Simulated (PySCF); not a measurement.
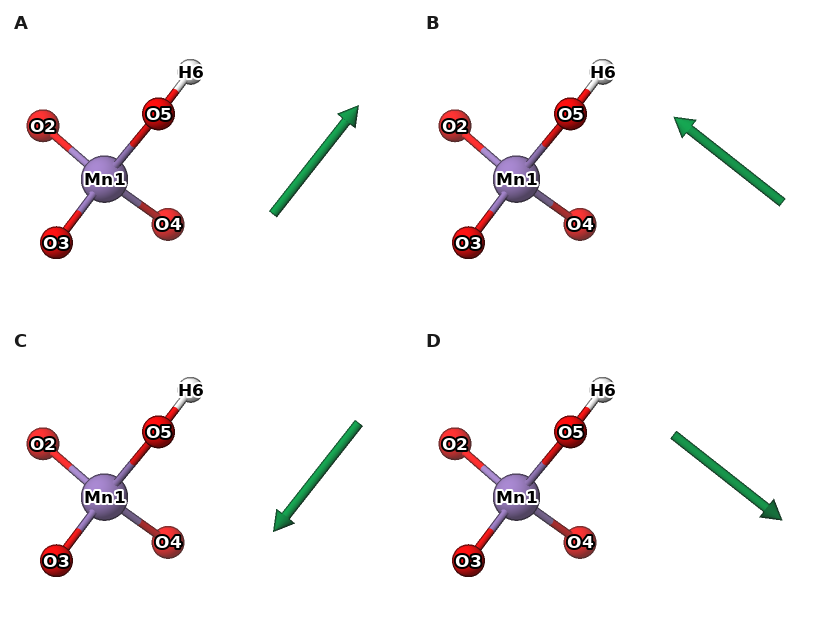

The same molecule four times, each with an arrow. The species is neutral and a spin singlet. Computed geometry: PBE/def2-SVP optimisation. Properties computed with RKS-based PBE, Mn def2-SVP, O def2-SVP, H def2-SVP; non-relativistic; density fitting (PySCF 2.14.0).

Which arrow points along the dipole moment, from the negative to the positive end?

Answer. A. The dipole moment is 2.20 D; it points from the side of O3 to the side of H6 (the outermost atoms at the two ends).

The search tried a few shapes and spins; others may lie lower.

Time and hardware: the PySCF run behind this (6 atoms in its input) took 57 s of wall time on 4 threads (processor not recorded).
